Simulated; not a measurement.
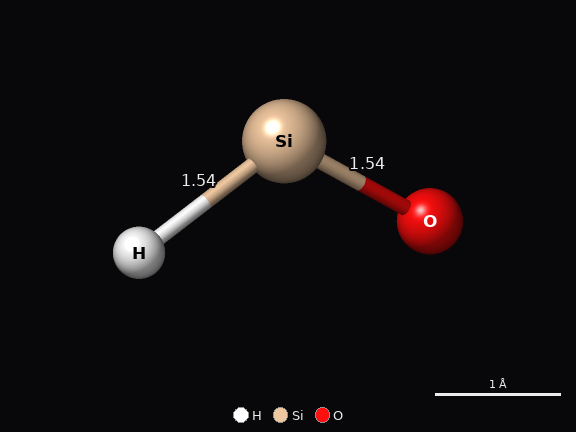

State: neutral, doublet. Geometry: a fixed input geometry, not necessarily a minimum. Basis: def2-SVP. Computed at fixed atoms with the program. R, U and RO name restricted, unrestricted and restricted open-shell orbitals; core potentials come with def2 and Stuttgart sets past Kr, some runs use density fitting (about 1 meV), and each entry rests on the lowest determinant that the runs found.

```xyz
3
charge 0, multiplicity 2
H     0.0000    0.2602   -1.3237
Si    0.0000   -0.5216   -0.0013
O     0.0000    0.2613    1.3250
```

Give total energies (hartree) and correlation energies for RO-CCSD(T) (6 frozen); U-CCSD(T) (6 frozen).

```json
{"method": "U-CCSD(T) (6 frozen)", "energy (Eh)": "-364.4557", "correlation (mEh)": "-295.0"}
{"method": "RO-CCSD(T) (6 frozen)", "energy (Eh)": "-364.4559", "correlation (mEh)": "-300.3"}
```
